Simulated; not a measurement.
## BiN (model cell, started as zinc blende), mode at q = (0, -0.5, -0.5) of 107.0i cm⁻¹, pattern of space group no. 31: energy from the parent against largest atomic shift, fitted and tested on a withheld row

System: BiN (model cell, started as zinc blende), mode at q = (0, -0.5, -0.5) of 107.0i cm⁻¹, pattern of space group no. 31, 2 Bi and 2 N in the cell. Cell as run: a = 3.875, b = 3.875, c = 5.480 Å, angles 90.0, 90.0, 90.0°, 4 atoms. From the study “What BiN (model cell, started as zinc blende) distorts into”.

Method: DFT PBEsol, scalar-relativistic, plane waves, PAW. Settings shared by all rows: cutoff 420 eV, Methfessel-Paxton occupations, smearing width 0.2 eV. Each path keeps the symmetry of its pattern, so a lower phase may lie along a pattern not tried. Spin-orbit coupling is left out, which can matter for the heavy elements here. A phonon run warned that its eigensolver left some bands unconverged in a pass. The starting cell was built on a prototype and not taken from a measurement, so the phase need not exist.

Results; the value marked ? is withheld:

```csv
largest atomic shift (Å),energy from the parent (meV/atom)
0,0.00
0.04,-0.12
0.08,-0.55
0.14,-1.59
0.22,-2.82
0.32,-0.79
0.45,?
```

Q: Choose a law, fit it, and give the withheld energy from the parent (largest atomic shift = 0.45 Å).

**Law.** Measured from the parent, where it is zero, the energy is expanded in even powers of the amplitude, as for a mode whose two signs are alike. In symbols, E = c2 u² + c4 u⁴ + c6 u⁶, with energy from the parent in meV/atom.

**Fit.** Least squares on 5 rows gives c2 = -93.2595, c4 = 619.624 and c6 = 2107.39.

| largest atomic shift (Å) | computed | fit | computed − fit |
| --- | --- | --- | --- |
| 0.04 | -0.12 | -0.148 | 0.028 |
| 0.08 | -0.55 | -0.571 | 0.021 |
| 0.14 | -1.59 | -1.574 | -0.016 |
| 0.22 | -2.82 | -2.823 | 0.003 |
| 0.32 | -0.79 | -0.790 | 0.000 |

The quadratic term is negative, so the parent is unstable along this mode; the fit's minimum lies at u = 0.241 Å, 2.91 meV/atom down.

**Prediction.** At largest atomic shift = 0.45 Å the law predicts 24.023 meV/atom. The computed value is 25.90 meV/atom, 1.877 above the prediction (7.8 % of it). The row lies beyond the fitted rows, so this is an extrapolation. The miss is 110 times the rms residual of the fit, 0.017.

So the prediction fails: the law follows the fitted rows but not this one.

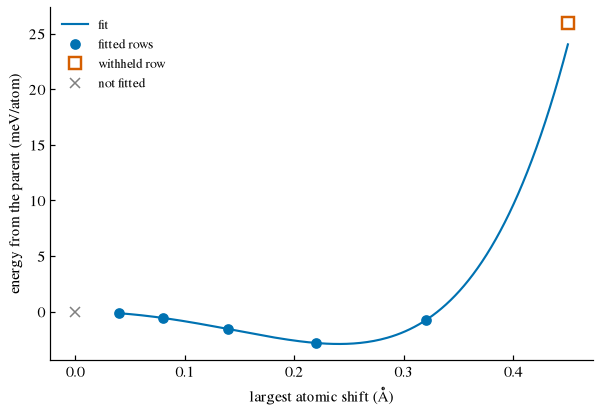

The rows, the fitted law and the withheld row.

Measured cost of this study's runs, whether or not they are used above (PBEsol, BiN, cutoff 420 eV), all on 4 threads of Arm Neoverse V1, shared host:

| run | atoms | k-mesh | q-mesh | runs | wall time |
| --- | --- | --- | --- | --- | --- |
| SCF | 2 | 6×6×6 | – | 1 | 1.1 s |
| cell relaxation | 2 | 14×14×14 | – | 1 | 12 s |
| cell relaxation | 2 | 16×16×16 | – | 1 | 10 s |
| DFPT phonons | 2 | 16×16×16 | – | 1 | 19 s |
| DFPT phonons | 2 | 16×16×16 | 4×4×4 | 1 | 8.8 min |
| SCF | 4 | 12×12×8 | – | 7 | 5.9 to 12 s each |

[Logs are printed without paths, hosts, clocks, repeated set-up lines and the standing remarks that a program may print on its own settings, such as how far it seeks lower states.]

[Hosts, paths, dates, database ids (printed as entryN), source tags and the programs' standing remarks are cut or masked in the printed files.]
